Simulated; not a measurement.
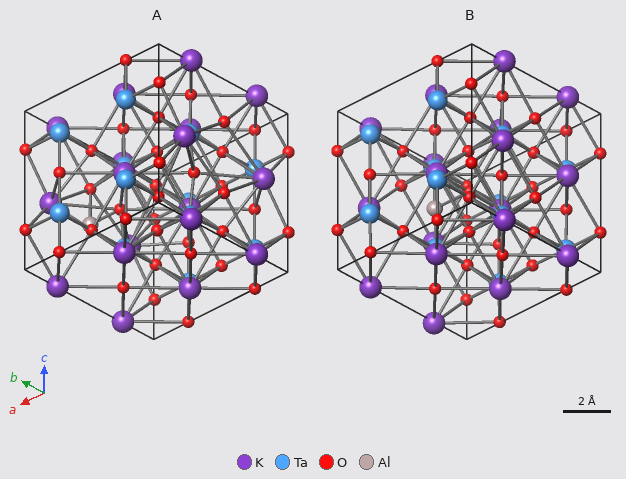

Two geometries of a defect cell of composition K₈Ta₈O₂₄Al (cell charge +2), drawn at one scale. One is the start of a relaxation, the other its converged end. A ball-and-stick model of the cell of the calculation (origin shifted), seen from a free direction.

Method: DFT, PBEsol, PAW, plane waves. (plane-wave cutoff 420 eV; k-point mesh 1 × 1 × 1; mesh shifted by (0.25, 0.25, 0.25); collinear spin; atoms relaxed in a fixed cell; force threshold 0.03 eV/Å; at most 80 steps)

### Which geometry has the lower energy?

Structure A is the relaxed one. The largest move is that of an O atom, 2.12 Å along +a. Largest moves by element: O 2.12 Å, Al 1.89 Å, K 0.45 Å, Ta 0.19 Å. The cell doesn't change. Near-neighbour distances that change, for instance: Al–O 3.983 → 1.792 Å, Al–K 2.821 → 4.475 Å, Al–Ta 4.482 → 2.903 Å, K–O 4.495 → 3.026 Å. New bonds form, among them: Al–O (2.81 → 1.79 Å), Al–O (2.82 → 1.79 Å), Al–O (3.98 → 1.79 Å), K–O (4.47 → 3.03 Å). Among the angles between lasting bonds that change: K–O–K 178.9° → 85.3°, K–O–Al 89.4° → 137.7°, K–O–Al 89.5° → 137.1°. The energy falls by 21.272 eV per cell of the calculation in 18 geometry steps. The largest force component goes from 18 to 0.027 eV/Å. The program noted that the starting moments weren't kept. Cost: 25 s on 1 × NVIDIA GB300 Max-Q with 8 threads of Arm Neoverse-V2, peak memory 1.9 GiB.

Limits of the set-up: the periodic images lie only 8.0 Å apart, so the values are limited by the cell's size; the cell is charged, on a uniform background, and energies carry no finite-size correction.
